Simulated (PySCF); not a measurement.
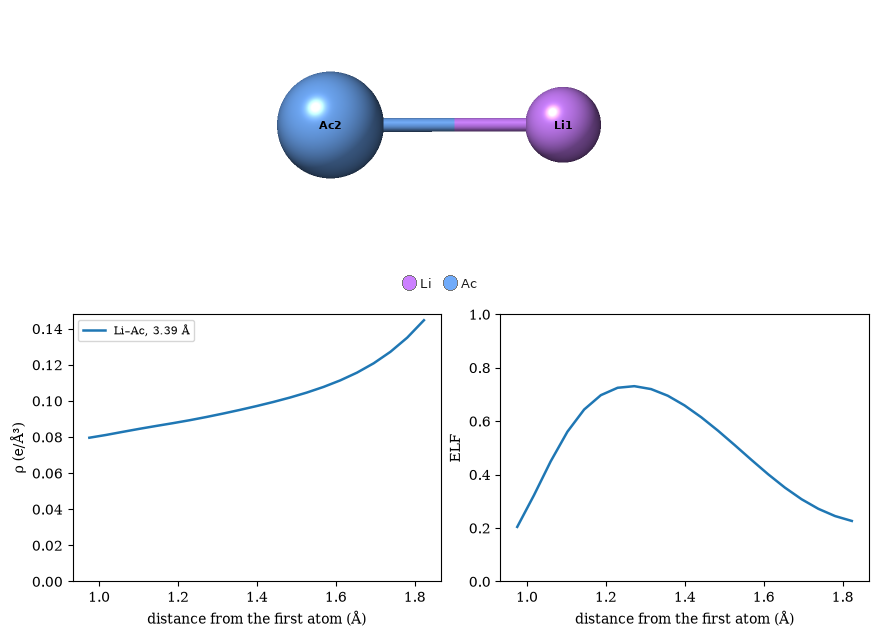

LiAc (triplet). Electron density and ELF along straight lines between neighbouring atoms. The curves leave out the atomic cores. The structure is drawn too.

All numbers below come from PBE0/ANO-RCC-VDZP, spin-free X2C-1e, Gaussian nucleus, at a bond length of 3.392 Å (PySCF).

| atom | x (Å) | y (Å) | z (Å) |
| --- | --- | --- | --- |
| Li | 0.0000 | 0.0000 | -3.2903 |
| Ac | 0.0000 | 0.0000 | 0.1017 |

Question: What can be read from the curves?

Answer: Li–Ac (3.39 Å): ρ is about 0.12 e/Å³ halfway; the ELF is about 0.30 at the midpoint.
